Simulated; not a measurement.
# Li2O (111) on ZrC(111): work function and capacitance, part 2 of 4

How does Li2O (111) on ZrC(111) act as a gate dielectric or work-function layer?

Plane-wave DFT, PBEsol, built-in PAW.

So far, work function, upper face (eV): step 2 (the bare metal) 4.50.

## Step 3: Film on the metal, relaxed, 10 atoms, units 1

System of this step: 1 unit of Li2O (111) on ZrC(111). The cell holds 10 atoms: 4 Zr, 3 C, 2 Li and 1 O. Cell: a = 3.267 Å, b = 3.267 Å, c = 30.132 Å, α = 90.0°, β = 90.0°, γ = 120.0°. Regions: metal, 7 atoms (4 Zr and 3 C); film, 3 atoms (2 Li and 1 O). Vacuum lies along c.

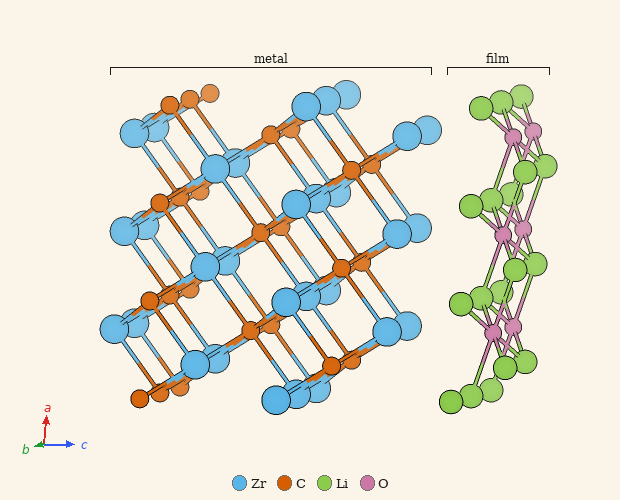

The cell of this step (zirconium blue, carbon orange, lithium green, oxygen pink). Bonds to atoms that aren't drawn are left out. 3×2×1 cells are drawn. Some periodic images of atoms are drawn too.

The structure is relaxed first, because levels and dipoles at a surface follow the positions of the outer atoms.

Input file input.yaml:

```yaml
crystal:
  lattice:
    - [3.26683333, 0.0, 0.0]
    - [-1.63341666, 2.82916065, 0.0]
    - [0.0, 0.0, 30.1320947321]
  atoms:
    - { symbol: Zr, position: [0.66666667, 0.33333333, 0.2986848435] }
    - { symbol: C, position: [0.0, 0.0, 0.3443350364] }
    - { symbol: Zr, position: [0.33333333, 0.66666667, 0.3899852292] }
    - { symbol: C, position: [0.66666667, 0.33333333, 0.435635422] }
    - { symbol: Zr, position: [0.0, 0.0, 0.4812856149] }
    - { symbol: C, position: [0.33333333, 0.66666667, 0.5269358077] }
    - { symbol: Zr, position: [0.66666667, 0.33333333, 0.5725860005] }
    - { symbol: Li, position: [3.3e-09, 0.9999999967, 0.6570540743] }
    - { symbol: O, position: [0.6666666633, 0.3333333367, 0.6791846154] }
    - { symbol: Li, position: [0.3333333333, 0.6666666667, 0.7013151565] }
kpoints:
  mp_grid: { grid: [12, 12, 1] }
hamiltonian:
  xc: pbesol
scf:
  occupations: { method: fermi_dirac, width: 0.1 }
  convergence: { dr2_threshold: 1.0e-09 }
efield:
  axis: 3
  dipole_correction: true
  ramp_position: 0.97
  ramp_width: 0.06
relax:
  f_tol: 0.01
  max_steps: 90
  constraints: [{ sites: [0, 1, 2] }]
output:
  write_potential: true
  write_density: true
  volumetric_format: npy
```

Command:

```bash
$ dft run input.yaml --threads 4 --pin off --max-ram 8192MiB --backend cpu --events-out ev --progress --plain --runs-dir out
```

Numbers of over 12 decimals in the logs are rounded to 6 here.

Output:

```text
[...]
Crystal: 10 atoms, lattice volume = 278.493 Å³
Basis set: ecut = 420 eV, 5537 PW (Γ), exchange–correlation on 48×48×432 points (8 copies of the dense FFT grid, shifted against one another)
Bands: 46, of which v1, the nominal top of the filled ones, is band 36 counted from 1 (35 counted from 0)
Symmetry: 6 space group operations
[...]
k-points: 19 of 144 (time reversal used)
[...]
SCF iter   1: F=—  HF=-18227.605712 eV  |F-HF|=—  |Δ(HF+E_count)|=         —  Δρ=6.79e-3  dr2=8.87e-1  ethr=1.77e-3  p=0.106 e·Å  D=6.86e-2 V/Å  ΔV_dip=-2.07 eV  dr2_dipole=2.03e-2  V_vac-E_F(+/−)=2.65/4.72 eV  ⟨swp⟩=9.6  Hψ=4147  notcnv=0  defer=1
[...]
SCF iter  12: F=-18227.544750 eV  HF=-18227.544750 eV  |F-HF|=1.31e-10  |Δ(HF+E_count)|=   1.19e-9  Δρ=2.54e-7  dr2=4.08e-10  ethr=1.39e-12  p=0.116 e·Å  D=7.54e-2 V/Å  ΔV_dip=-2.27 eV  dr2_dipole=2.25e-14  V_vac-E_F(+/−)=2.13/4.40 eV  ⟨swp⟩=8.6  Hψ=5261  notcnv=0
SCF 1 converged in 12 iterations: F = -18227.544750 eV  dr2 = 4.08e-10
[...]
relax step   1: F+E_penalty+E_count = -18227.54475000 eV  Δ(F+E_penalty+E_count) = +0.000e0 eV  max|allowed force component| = 1.523e0 eV/Å  Δτ_max = 0.0000 Å  (12 SCF iters, accepted)
[...]
SCF iter  13: F=-18227.741623 eV  HF=-18227.741623 eV  |F-HF|=8.88e-10  |Δ(HF+E_count)|=   1.13e-8  Δρ=1.89e-7  dr2=1.88e-10  ethr=1.39e-12  p=0.100 e·Å  D=6.50e-2 V/Å  ΔV_dip=-1.96 eV  dr2_dipole=3.75e-11  V_vac-E_F(+/−)=2.44/4.40 eV  ⟨swp⟩=8.5  Hψ=4985  notcnv=0
SCF 2 converged in 13 iterations: F = -18227.741623 eV  dr2 = 1.88e-10
relax step   2: F+E_penalty+E_count = -18227.74162321 eV  Δ(F+E_penalty+E_count) = -1.969e-1 eV  max|allowed force component| = 1.009e0 eV/Å  Δτ_max = 0.1947 Å  (13 SCF iters, accepted)
[...]
SCF iter  13: F=-18227.800727 eV  HF=-18227.800727 eV  |F-HF|=1.20e-9  |Δ(HF+E_count)|=   1.22e-8  Δρ=2.55e-7  dr2=4.57e-10  ethr=1.39e-12  p=0.111 e·Å  D=7.22e-2 V/Å  ΔV_dip=-2.18 eV  dr2_dipole=2.43e-11  V_vac-E_F(+/−)=2.23/4.40 eV  ⟨swp⟩=8.8  Hψ=5091  notcnv=0
SCF 3 converged in 13 iterations: F = -18227.800727 eV  dr2 = 4.57e-10
relax step   3: F+E_penalty+E_count = -18227.80072665 eV  Δ(F+E_penalty+E_count) = -5.910e-2 eV  max|allowed force component| = 4.119e-1 eV/Å  Δτ_max = 0.1946 Å  (13 SCF iters, accepted)
[...]
relax step   4: F+E_penalty+E_count = -18227.85190100 eV  Δ(F+E_penalty+E_count) = -5.117e-2 eV  max|allowed force component| = 2.861e-1 eV/Å  Δτ_max = 0.1928 Å  (14 SCF iters, accepted)
[...]
relax step   5: F+E_penalty+E_count = -18227.89889204 eV  Δ(F+E_penalty+E_count) = -4.699e-2 eV  max|allowed force component| = 2.902e-1 eV/Å  Δτ_max = 0.1941 Å  (16 SCF iters, accepted)
[...]
relax step   6: F+E_penalty+E_count = -18227.93728476 eV  Δ(F+E_penalty+E_count) = -3.839e-2 eV  max|allowed force component| = 1.656e-1 eV/Å  Δτ_max = 0.1917 Å  (17 SCF iters, accepted)
[...]
relax step   7: F+E_penalty+E_count = -18227.95356645 eV  Δ(F+E_penalty+E_count) = -1.628e-2 eV  max|allowed force component| = 1.702e-1 eV/Å  Δτ_max = 0.1944 Å  (15 SCF iters, accepted)
[...]
relax step   8: F+E_penalty+E_count = -18227.95595661 eV  Δ(F+E_penalty+E_count) = -2.390e-3 eV  max|allowed force component| = 8.878e-2 eV/Å  Δτ_max = 0.0304 Å  (12 SCF iters, accepted)
[...]
relax step   9: F+E_penalty+E_count = -18227.95656588 eV  Δ(F+E_penalty+E_count) = -6.093e-4 eV  max|allowed force component| = 1.427e-2 eV/Å  Δτ_max = 0.0106 Å  (11 SCF iters, accepted)
SCF iter   1: F=—  HF=-18227.956592 eV  |F-HF|=—  |Δ(HF+E_count)|=         —  Δρ=9.64e-5  dr2=1.23e-4  ethr=7.97e-6  p=0.074 e·Å  D=4.81e-2 V/Å  ΔV_dip=-1.45 eV  dr2_dipole=2.36e-5  V_vac-E_F(+/−)=2.94/4.39 eV  ⟨swp⟩=1.3  Hψ=1183  notcnv=0  defer=8
[...]
SCF iter   9: F=-18227.956587 eV  HF=-18227.956587 eV  |F-HF|=3.53e-10  |Δ(HF+E_count)|=  2.51e-10  Δρ=1.76e-7  dr2=4.62e-10  ethr=1.39e-12  p=0.074 e·Å  D=4.80e-2 V/Å  ΔV_dip=-1.45 eV  dr2_dipole=9.30e-11  V_vac-E_F(+/−)=2.94/4.39 eV  ⟨swp⟩=7.3  Hψ=5387  notcnv=0
SCF 10 converged in 9 iterations: F = -18227.956587 eV  dr2 = 4.62e-10
relax step  10: F+E_penalty+E_count = -18227.95658695 eV  Δ(F+E_penalty+E_count) = -2.107e-5 eV  max|allowed force component| = 2.432e-3 eV/Å  Δτ_max = 0.0016 Å  (9 SCF iters, accepted)
NSCF: frozen V_eff on 19 k-points
[...]
SCF converged after 9 iterations
Free energy (F): -18227.956587 eV
[...]
Internal energy: -18227.764533 eV  (E = F + TS)
E sigma→0 (E₀):  -18227.860560 eV
Entropy (-TS):   -0.192054 eV (-19.205 meV/atom)
Fermi energy:    4.086808 eV
Dipole field:    D = 0.047978 V/Å  (p = 0.073840 e·Å, saw-weighted, corrected)
Work function:   Φ+ = 2.9429 eV   Φ− = 4.3885 eV
[...]
--- Forces (eV/Å), atoms counted from 1 ---
  atom   1  Zr     0.00000000     0.00000000     2.18663858
  atom   2  C     -0.00000000    -0.00000000    -1.69270826
  atom   3  Zr    -0.00000000    -0.00000000    -0.49419748
  atom   4  C      0.00000000    -0.00000000     0.00033147
  atom   5  Zr     0.00000000     0.00000000     0.00094598
  atom   6  C      0.00000000    -0.00000000    -0.00243168
  atom   7  Zr     0.00000000     0.00000000     0.00136156
  atom   8  Li     0.00000000     0.00000000     0.00048401
  atom   9  O      0.00000000     0.00000000    -0.00011009
  atom  10  Li    -0.00000000    -0.00000000    -0.00030457
  max |Σ_I F_I| component: 9.51e-6 eV/Å
--- Band table (eV; the first three rows and the last of 19) ---
  k-point 0: bands = [... 32 lower, 3.0567, 3.0567, 3.5411, 3.6633, 4.3913, 5.0439, 5.0439, 5.7122, ... 6 higher]
  k-point 1: bands = [... 32 lower, 2.6301, 3.0002, 3.5793, 3.7764, 4.4231, 4.6858, 5.1854, 5.2844, ... 6 higher]
  k-point 2: bands = [... 32 lower, 2.1157, 2.8625, 3.4908, 3.9484, 4.0981, 4.4413, 4.8654, 5.5486, ... 6 higher]
  k-point 18: bands = [... 32 lower, 1.4725, 1.6776, 3.6900, 4.0695, 4.3484, 4.6086, 6.5632, 6.9094, ... 6 higher]
--- Relaxed structure (10 steps of the walk, 10 accepted, 0 SCFs on fresh bases) ---
  F+E_penalty+E_count = -18227.95658695 eV   max|allowed force component| = 2.432e-3 eV/Å
  atoms:
    - { symbol: Zr, position: [0.666667, 0.333333, 0.2986848435] }
    - { symbol: C, position: [-2.2054042888668706e-17, -2.5905203863114706e-17, 0.3443350364] }
    - { symbol: Zr, position: [0.333333, 0.666667, 0.3899852292] }
    - { symbol: C, position: [0.666667, 0.333333, 0.435027] }
    - { symbol: Zr, position: [-2.5078339659565975e-17, -2.7417352248562823e-17, 0.477449] }
    - { symbol: C, position: [0.333333, 0.666667, 0.527118] }
    - { symbol: Zr, position: [0.666667, 0.333333, 0.565334] }
    - { symbol: Li, position: [-1.1102230246251565e-16, 1.0, 0.633853] }
    - { symbol: O, position: [0.666667, 0.333333, 0.645823] }
    - { symbol: Li, position: [0.333333, 0.666667, 0.673565] }
```

It took 3.5 min on 4 threads of Intel Xeon at 2.50GHz (Skylake/Cascade Lake), shared host; peak memory 0.75 GiB.

Step by step:

```csv
step,energy less that of the first step (eV),largest force component (eV/Å)
1,0.0000,1.5226
2,-0.1969,1.0094
3,-0.2560,0.4119
4,-0.3072,0.2861
5,-0.3541,0.2902
6,-0.3925,0.1656
7,-0.4088,0.1702
8,-0.4112,0.0888
9,-0.4118,0.0143
10,-0.4118,0.0024
```

The run keeps the 6 symmetry operations that it works with, so distortions that break them were not tested.

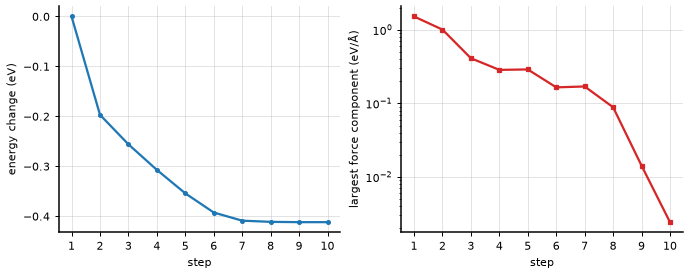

Energy and largest force along the relaxation.

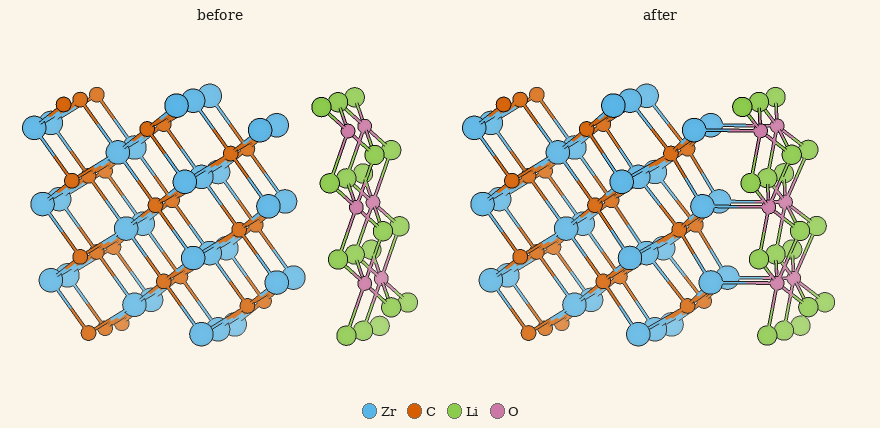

Before and after, at one scale. Bonds to atoms that aren't drawn are left out.

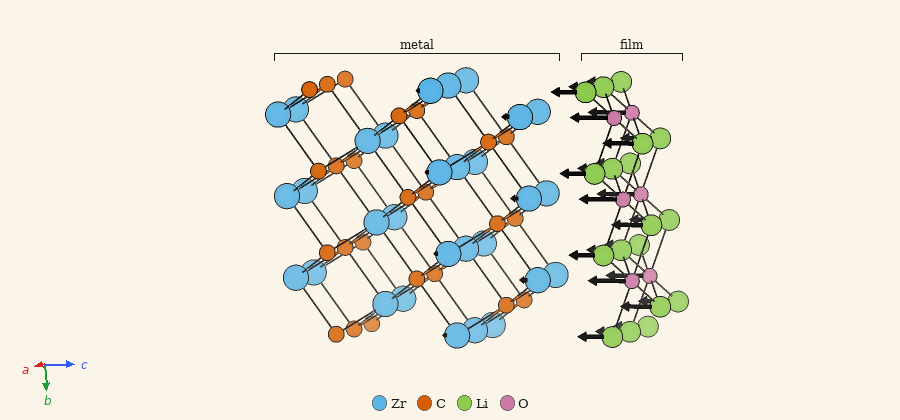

Displacements in the relaxation, exaggerated; the longest in the cell stands for 1.01 Å. Bonds to atoms that aren't drawn are left out. 2×3×1 cells are drawn. Some periodic images of atoms are drawn too.

The atoms that moved most (Å):

```csv
atom,dx,dy,dz,length
O9,0.000,0.000,-1.005,1.005
Li10,0.000,0.000,-0.836,0.836
Li8,0.000,0.000,-0.699,0.699
Zr7,0.000,0.000,-0.219,0.219
Zr5,0.000,0.000,-0.116,0.116
C4,0.000,0.000,-0.018,0.018
C6,0.000,0.000,0.005,0.005
```

This step gave:

- energy at zero smearing: -18227.8606 eV
- work function, upper face: 2.943 eV
- work function, lower face: 4.389 eV
- dipole along the normal: 0.07384 e·Å
- step between the vacuum levels: -1.446 eV

Running mean over 2.751 and then 2.667 Å of the planar mean; the ramp of the sawtooth is left out. Table of electron's electrostatic potential energy less the Fermi level by z:

```csv
z (Å),electron's electrostatic potential energy less the Fermi level (eV)
4,4.37
5,4.26
6,3.51
7,0.510
8,-4.02
9,-8.00
10,-9.53
11,-9.79
12,-9.97
13,-10.1
14,-10.1
15,-10.1
16,-10.1
17,-9.35
18,-7.61
19,-5.89
20,-3.88
21,-1.62
22,0.856
23,2.28
24,2.78
25,2.91
26,2.94
```

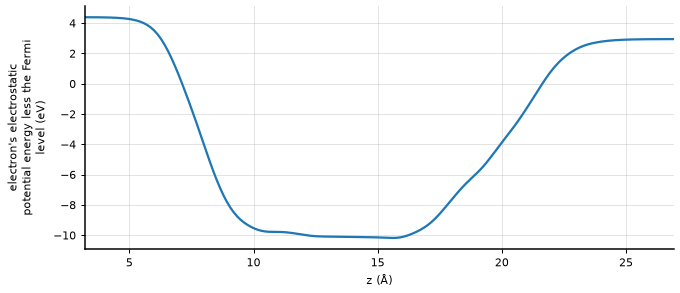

Electron's electrostatic potential energy less the Fermi level, plotted against z.

The relaxation took 10 steps and lowered the energy by 0.41 eV; the largest force on the free atoms ends at 0.0024 eV/Å.

The work function is now 2.94 eV, -1.55 eV from the bare metal.

## Step 4: Single point, 10 atoms, units 1, field 0.1 V/Å

A sawtooth potential applies the field, turning back in the middle of the vacuum. With the dipole correction the typed value is the field outside the slab. The induced dipole is small, so the SCF threshold is tight.

Input file input.yaml:

```yaml
crystal:
  lattice:
    - [3.2668333279, -2.9e-09, 0.0]
    - [-1.6334166614, 2.8291606533, 0.0]
    - [0.0, 0.0, 30.1320947321]
  atoms:
    - { symbol: Zr, position: [0.6666666667, 0.3333333333, 0.2986848435] }
    - { symbol: C, position: [0.0, 0.0, 0.3443350364] }
    - { symbol: Zr, position: [0.3333333333, 0.6666666667, 0.3899852292] }
    - { symbol: C, position: [0.6666666667, 0.3333333333, 0.4350269281] }
    - { symbol: Zr, position: [0.0, 0.0, 0.477449128] }
    - { symbol: C, position: [0.3333333333, 0.6666666667, 0.5271182243] }
    - { symbol: Zr, position: [0.6666666667, 0.3333333333, 0.5653338865] }
    - { symbol: Li, position: [0.0, 1.0, 0.6338529577] }
    - { symbol: O, position: [0.6666666667, 0.3333333333, 0.6458226897] }
    - { symbol: Li, position: [0.3333333333, 0.6666666667, 0.6735654749] }
kpoints:
  mp_grid: { grid: [12, 12, 1] }
hamiltonian:
  xc: pbesol
scf:
  occupations: { method: fermi_dirac, width: 0.1 }
  convergence: { dr2_threshold: 1.0e-10 }
efield:
  axis: 3
  dipole_correction: true
  ramp_position: 0.9384
  ramp_width: 0.0799
  amplitude: 0.1
output:
  write_potential: true
  write_density: true
  volumetric_format: npy
```

Output:

```text
[...]
Crystal: 10 atoms, lattice volume = 278.493 Å³
Basis set: ecut = 420 eV, 5537 PW (Γ)
Bands: 46, of which v1, the nominal top of the filled ones, is band 36 counted from 1 (35 counted from 0)
Symmetry: 6 space group operations
[...]
k-points: 19 of 144 (time reversal used)
[...]
SCF iter   1: F=—  HF=-18240.733027 eV  |F-HF|=—  |Δ(HF+E_count)|=         —  Δρ=9.04e-2  dr2=1.39e2  ethr=3.10e-3  p=0.075 e·Å  D=4.88e-2 V/Å  ΔV_dip=-1.47 eV  dr2_dipole=3.19e1  V_vac-E_F(+/−)=9.44/8.21 eV  ⟨swp⟩=11.2  Hψ=4831  notcnv=0  defer=4
[...]
SCF iter  26: F=-18227.968254 eV  HF=-18227.968254 eV  |F-HF|=3.27e-11  |Δ(HF+E_count)|=  2.55e-11  Δρ=1.02e-7  dr2=7.24e-11  ethr=1.00e-12  p=0.158 e·Å  D=1.03e-1 V/Å  ΔV_dip=-3.10 eV  dr2_dipole=1.62e-11  V_vac-E_F(+/−)=3.38/3.78 eV  ⟨swp⟩=17.2  Hψ=3988  notcnv=0
SCF 1 converged in 26 iterations: F = -18227.968254 eV  dr2 = 7.24e-11
[...]
SCF converged after 26 iterations
Free energy (F): -18227.968254 eV
[...]
Internal energy: -18227.776250 eV  (E = F + TS)
E sigma→0 (E₀):  -18227.872252 eV
Entropy (-TS):   -0.192004 eV (-19.200 meV/atom)
Fermi energy:    4.077959 eV
Dipole field:    D = 0.102946 V/Å  (p = 0.158439 e·Å, saw-weighted, corrected)
Work function:   not extracted (applied field tilts the vacuum); planar V_es + V_field profile in the machine report
[...]
--- Band table (eV; the first three rows and the last of 19) ---
  k-point 0: bands = [... 32 lower, 3.0482, 3.0482, 3.5184, 3.6674, 4.3803, 5.0353, 5.0353, 5.7158, ... 6 higher]
  k-point 1: bands = [... 32 lower, 2.6211, 2.9917, 3.5570, 3.7827, 4.4115, 4.6772, 5.1768, 5.2770, ... 6 higher]
  k-point 2: bands = [... 32 lower, 2.1070, 2.8539, 3.4746, 3.9369, 4.1010, 4.4364, 4.8533, 5.5363, ... 6 higher]
  k-point 18: bands = [... 32 lower, 1.4640, 1.6686, 3.6814, 4.0611, 4.3398, 4.5992, 6.5545, 6.8979, ... 6 higher]
```

Wall time 52 s (4 threads); peak memory 0.77 GiB.

This step gave:

```
energy at zero smearing : -18227.8723 eV
dipole along the normal : 0.1584 e·Å
```

The dipole is 0.158 e·Å.

## Step 5: Atoms held, 10 atoms, units 1, field -0.1 V/Å

Changes to input.yaml since step 4:

```diff
@@ -28,3 +28,3 @@
   ramp_width: 0.0799
-  amplitude: 0.1
+  amplitude: -0.1
 output:
```

Output:

```text
[...]
Crystal: 10 atoms, lattice volume = 278.493 Å³
Basis set: ecut = 420 eV, 5537 PW (Γ)
Bands: 46, of which v1, the nominal top of the filled ones, is band 36 counted from 1 (35 counted from 0)
Symmetry: 6 space group operations
[...]
k-points: 19 of 144 (time reversal used)
[...]
SCF iter   1: F=—  HF=-18240.750235 eV  |F-HF|=—  |Δ(HF+E_count)|=         —  Δρ=9.04e-2  dr2=1.38e2  ethr=3.10e-3  p=-0.075 e·Å  D=-4.88e-2 V/Å  ΔV_dip=1.47 eV  dr2_dipole=3.12e1  V_vac-E_F(+/−)=8.23/9.48 eV  ⟨swp⟩=11.2  Hψ=4819  notcnv=0  defer=5
[...]
SCF iter  30: F=-18227.953496 eV  HF=-18227.953496 eV  |F-HF|=4.73e-11  |Δ(HF+E_count)|=  3.64e-12  Δρ=4.99e-8  dr2=1.91e-11  ethr=1.00e-12  p=-0.011 e·Å  D=-7.20e-3 V/Å  ΔV_dip=0.22 eV  dr2_dipole=1.34e-12  V_vac-E_F(+/−)=2.44/4.95 eV  ⟨swp⟩=16.6  Hψ=3705  notcnv=0
SCF 1 converged in 30 iterations: F = -18227.953496 eV  dr2 = 1.91e-11
[...]
SCF converged after 30 iterations
Free energy (F): -18227.953496 eV
[...]
Internal energy: -18227.761402 eV  (E = F + TS)
E sigma→0 (E₀):  -18227.857449 eV
Entropy (-TS):   -0.192093 eV (-19.209 meV/atom)
Fermi energy:    4.030301 eV
Dipole field:    D = -0.007197 V/Å  (p = -0.011076 e·Å, saw-weighted, corrected)
Work function:   not extracted (applied field tilts the vacuum); planar V_es + V_field profile in the machine report
[...]
--- Band table (eV; the first three rows and the last of 19) ---
  k-point 0: bands = [... 32 lower, 2.9999, 2.9999, 3.4965, 3.5960, 4.3370, 4.9872, 4.9872, 5.6380, ... 6 higher]
  k-point 1: bands = [... 32 lower, 2.5738, 2.9434, 3.5360, 3.7053, 4.3695, 4.6290, 5.1286, 5.2261, ... 6 higher]
  k-point 2: bands = [... 32 lower, 2.0590, 2.8058, 3.4416, 3.8945, 4.0299, 4.3812, 4.8120, 5.4955, ... 6 higher]
  k-point 18: bands = [... 32 lower, 1.4157, 1.6212, 3.6333, 4.0125, 4.2915, 4.5527, 6.5065, 6.8557, ... 6 higher]
```

Run time: 59 s. Hardware: 4 threads; peak memory 0.76 GiB; 2.9 min of CPU time.

This step gave:

```yaml
energy_at_zero_smearing: -18227.8574 eV
dipole_along_the_normal: -0.01108 e·Å
```

The dipole is -0.0111 e·Å.

(Continued in part 3 of 4.)

[Logs are printed without paths, hosts, clocks, repeated set-up lines and the standing remarks that a program may print on its own settings, such as how far it seeks lower states.]

[Hosts, paths, dates, database ids (printed as entryN), source tags and the programs' standing remarks are cut or masked in the printed files.]

[Maps of the electrostatic potential energy from the program leave out the sawtooth potential of an applied field or a dipole correction, so their vacuum need not be flat; planar profiles and work functions include it.]
